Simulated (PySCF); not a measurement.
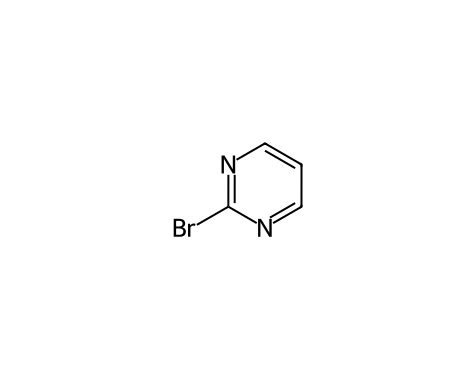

2D structure.

Question: Transcribe the drawing into SMILES.

Answer: Brc1ncccn1

Question: Give the formula, hydrogens included.

Answer: C4H3BrN2.

Question: An optimisation with PBE0-D3(BJ)/def2-SVP gave a structure of which point group?

Answer: C2v.

The parts below concern this one geometry. Atoms keep their numbers from picture to picture. The computed structure is the end point of a PBE0-D3(BJ)/def2-SVP optimisation. No frequency run is at hand to confirm it as a minimum.

## Levels of theory compared

No frequency run is at hand to confirm it as a minimum. Program: PySCF 2.14.0.

Compare dipole (D), HOMO energy (eV) at these levels: BHandHLYP/aug-pcX-1 (pcseg-1 on H) (def2-SVPD on Br); PBE0/def2-SVPD; PBE0/def2-SVPD in acetone (IEF-PCM); PBE0/def2-SVPD in methanol (IEF-PCM); PBE0/pcSseg-1 in acetone (IEF-PCM); PBE0/pcSseg-1 in methanol (IEF-PCM).

```tsv
level	dipole (D)	HOMO energy (eV)
BHandHLYP/aug-pcX-1 (pcseg-1 on H) (def2-SVPD on Br)	3.90	−8.81
PBE0/def2-SVPD	3.83	−7.76
PBE0/def2-SVPD in acetone (IEF-PCM)	5.28	−7.87
PBE0/def2-SVPD in methanol (IEF-PCM)	5.33	−7.87
PBE0/pcSseg-1 in acetone (IEF-PCM)	5.14	−7.86
PBE0/pcSseg-1 in methanol (IEF-PCM)	5.18	−7.87
```

## Excitation

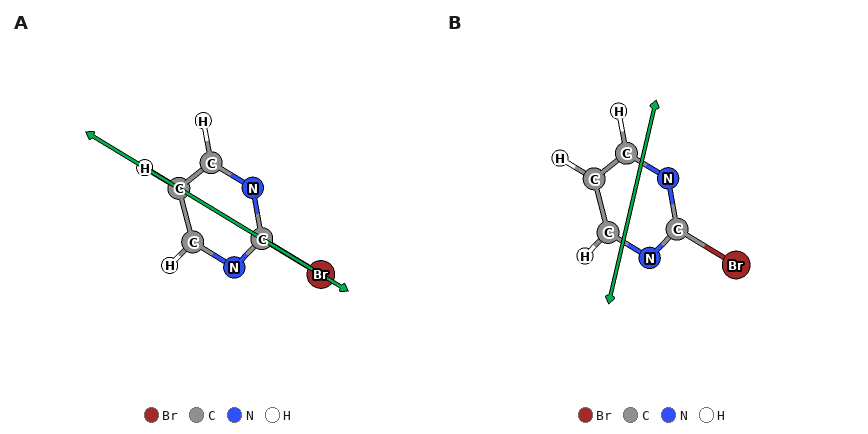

The double arrows show the directions of two transition dipoles from the ground state (lengths mean nothing). No frequency run is at hand to confirm it as a minimum. Method: TDDFT PBE0/def2-SVPD, vertical, IEF-PCM methanol (non-equilibrium linear response), core orbitals frozen in the response (PySCF 2.14.0).

Question: One belongs to singlet state 3 and one to singlet state 4. Which is which?

Answer: A: state 4, 5.87 eV (211 nm), oscillator strength 0.32, mainly HOMO−1 → LUMO+1 (weight 0.95).
B: state 3, 5.31 eV (234 nm), oscillator strength 0.039, mainly HOMO−1 → LUMO (weight 0.92).

## Ring current

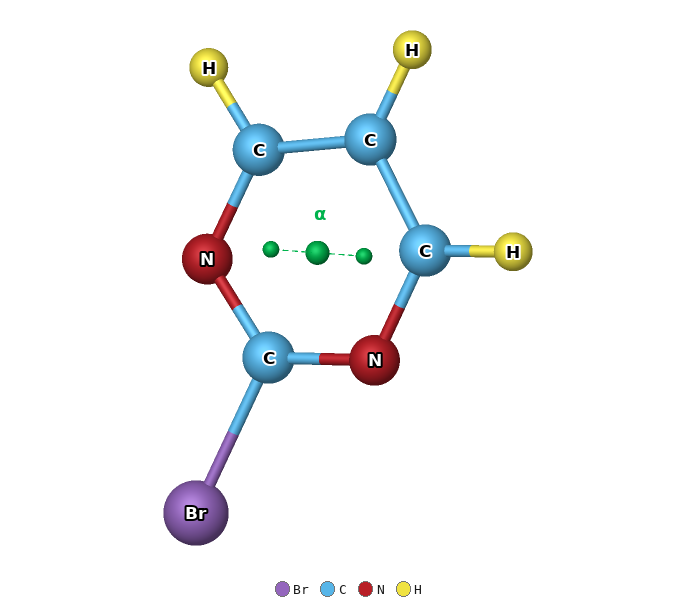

The small points mark where nucleus-independent chemical shifts (NICS) were computed: at the centre of each lettered ring and 1 Å above and below it. No frequency run is at hand to confirm it as a minimum. Method: GIAO PBE0/pcSseg-1 NMR shielding, non-relativistic, IEF-PCM acetone (PySCF 2.14.0).

Give NICS(0), NICS(1) and the out-of-plane component NICS(1)zz for each ring (means of the two sides).

```tsv
ring	members	NICS(0)	NICS(1)	NICS(1)zz
α	C4N2	−6.3	−10.3	−25.1
```

Values in ppm.

Question: What do the values say about the ring currents?

Answer: Ring α: diatropic, as in an aromatic ring. NICS is one index among several.

Cost: 7 timed runs behind this (inputs of 10 atoms) took 18 to 40 s of wall time each (median 26 s), on one thread of Arm Neoverse V2. Of these: PBE0/pcSseg-1 NMR shielding (2 runs), 18 to 20 s each; TDDFT PBE0/def2-SVPD (3 runs), 25 to 33 s each; PBE0-D3(BJ)/def2-SVP geometry optimisation, 40 s. Each time covers all that its run computed. The hosts were shared, so the times are rough.
